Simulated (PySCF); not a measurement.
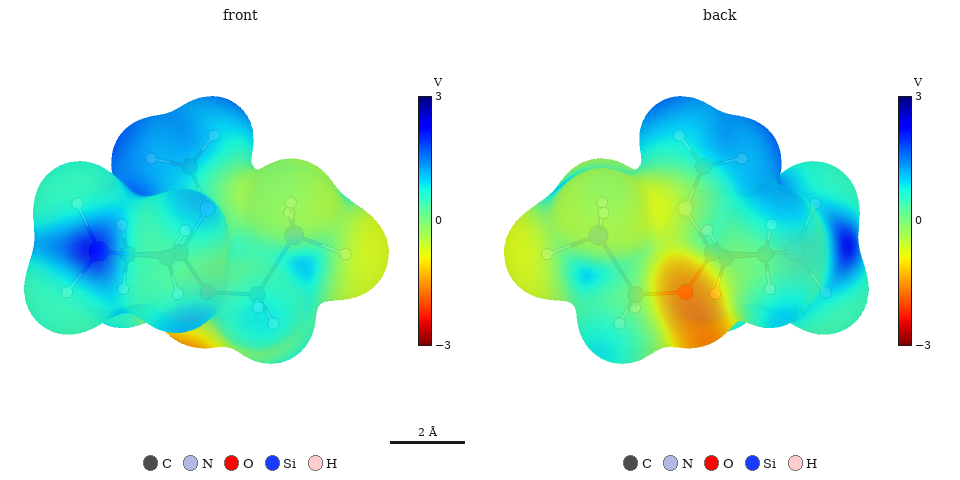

*C5H13NOSi2. The molecular electrostatic potential painted on the density surface at 0.004 e/bohr³, seen from the front and from behind; red is negative and blue positive.*

Geometry: GFN2-xTB.

Method: PySCF, PBE0/pcSseg-1, SCF density, gas phase, non-relativistic.

```json
{"atom": "C", "x (Å)": "-0.6395", "y (Å)": "1.6425", "z (Å)": "1.1704"}
{"atom": "N", "x (Å)": "0.1058", "y (Å)": "0.9917", "z (Å)": "0.4072"}
{"atom": "C", "x (Å)": "-0.3326", "y (Å)": "-0.0909", "z (Å)": "-0.4132"}
{"atom": "O", "x (Å)": "0.6436", "y (Å)": "-0.3310", "z (Å)": "-1.3782"}
{"atom": "C", "x (Å)": "1.9599", "y (Å)": "-0.5057", "z (Å)": "-0.8670"}
{"atom": "Si", "x (Å)": "2.5700", "y (Å)": "0.8536", "z (Å)": "0.3300"}
{"atom": "C", "x (Å)": "-1.6974", "y (Å)": "0.1194", "z (Å)": "-1.1166"}
{"atom": "Si", "x (Å)": "-2.5259", "y (Å)": "-1.2024", "z (Å)": "-0.0214"}
{"atom": "C", "x (Å)": "-0.6887", "y (Å)": "-1.3341", "z (Å)": "0.4686"}
{"atom": "H", "x (Å)": "-1.7120", "y (Å)": "1.4712", "z (Å)": "1.2845"}
{"atom": "H", "x (Å)": "-0.1927", "y (Å)": "2.4280", "z (Å)": "1.7631"}
{"atom": "H", "x (Å)": "2.5860", "y (Å)": "-0.5257", "z (Å)": "-1.7588"}
{"atom": "H", "x (Å)": "2.0400", "y (Å)": "-1.4947", "z (Å)": "-0.3958"}
{"atom": "H", "x (Å)": "2.2358", "y (Å)": "0.5983", "z (Å)": "1.7331"}
{"atom": "H", "x (Å)": "2.3270", "y (Å)": "2.2011", "z (Å)": "-0.1682"}
{"atom": "H", "x (Å)": "4.0400", "y (Å)": "0.6567", "z (Å)": "0.2836"}
{"atom": "H", "x (Å)": "-1.5936", "y (Å)": "-0.1564", "z (Å)": "-2.1632"}
{"atom": "H", "x (Å)": "-2.0381", "y (Å)": "1.1519", "z (Å)": "-1.0792"}
{"atom": "H", "x (Å)": "-3.4014", "y (Å)": "-0.6738", "z (Å)": "1.0283"}
{"atom": "H", "x (Å)": "-3.1112", "y (Å)": "-2.3525", "z (Å)": "-0.7026"}
{"atom": "H", "x (Å)": "-0.1841", "y (Å)": "-2.2177", "z (Å)": "0.0840"}
{"atom": "H", "x (Å)": "-0.4013", "y (Å)": "-1.2101", "z (Å)": "1.5105"}
```

> Which sites attract a positive test charge, and which a negative one?

A positive charge is drawn to the negative regions and a negative charge to the positive ones. The most negative region (about −1.7 V) lies over O4, the most positive (about +2.1 V) over Si8. O4 is a likely acceptor of a hydrogen bond.

> What dipole moment does the calculation give?

Its dipole moment is 3.41 D.

Cost: the PBE0/pcSseg-1 NMR shielding run behind this (22 atoms in its input) took 2 min of wall time on one thread of Arm Neoverse N1, with a peak memory of 1.1 GiB. The host was shared with other jobs, which can slow a run.
